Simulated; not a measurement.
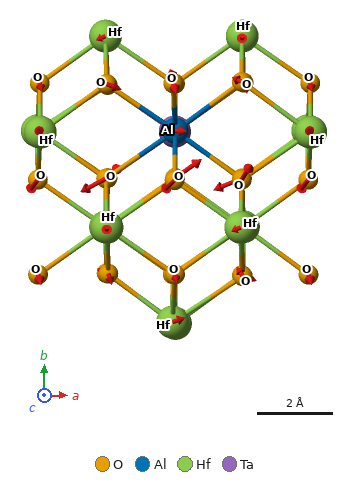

This is a relaxation of solid Hf6TaAlO16 (a generated structure, set up in P1) (coarse preliminary run). The starting structure is drawn; red arrows show the displacements (the part carried along by the change of the cell is left out), at their true length.

Style: ball-and-stick. Shown: the atoms within 5.0 Å of the atom that moves most (axes of the larger cell on standard axes (2 times the calculation's cell)), along the c axis.

Case: elements placed on the fluorite lattice at random.

The calculation used DFT PBE, scalar-relativistic, plane waves, PAW. (plane-wave cutoff 420 eV; k-point mesh 2 × 2 × 2; occupations gaussian; smearing width 0.1 eV; mesh shifted by (0.5, 0.5, 0.5); no spin polarisation; cell and atoms relaxed; force threshold 0.04 eV/Å; at most 50 steps)

Describe the change and its energy.

The energy falls by 193 meV per atom in 25 accepted moves (29 points after the start). The largest force component goes from 1.4 to 0.016 eV/Å. The pressure goes from −9.85 to 0.00 GPa. The line search rejected the trial steps at points 15, 23 of the run, counted from 0. At 2 points the geometry stayed and the basis and grid were re-selected for the new cell (energy shift of 6.9 meV per atom at most each time). The largest move relative to the cell is that of an O atom, 0.95 Å along [2 1 3]. By element the largest moves are O 0.95 Å, Ta 0.41 Å, Hf 0.37 Å, Al 0.34 Å. Cell: a 10.251 → 10.223 Å (−0.3 %), b 10.251 → 10.195 Å (−0.5 %), c 7.249 → 7.390 Å (+2.0 %), α 90.0° → 84.2°, β 135.0° → 133.5°, γ 90.0° → 89.1°. Volume +2.4 %. Near-neighbour distances that change, for instance: Hf–O 2.280 → 3.704 Å, Hf–O 2.198 → 3.555 Å, O–Ta 2.236 → 3.584 Å, Hf–O 2.176 → 3.517 Å. Near contacts open: Al–O (2.25 → 3.50 Å), Hf–O (2.18 → 3.52 Å), Hf–O (2.19 → 3.42 Å), Hf–O (2.19 → 3.53 Å). Among the angles between lasting bonds that change: O–Al–O 110.8° → 153.0°, Al–O–Hf 111.4° → 147.5°, Hf–O–Ta 109.4° → 143.6°. The space group stays P1 (No. 1). Cost: 2.4 min on 4 threads of Intel(R) Xeon(R) 6975P-C (Granite Rapids), with other jobs on the host, peak memory 1.2 GiB.
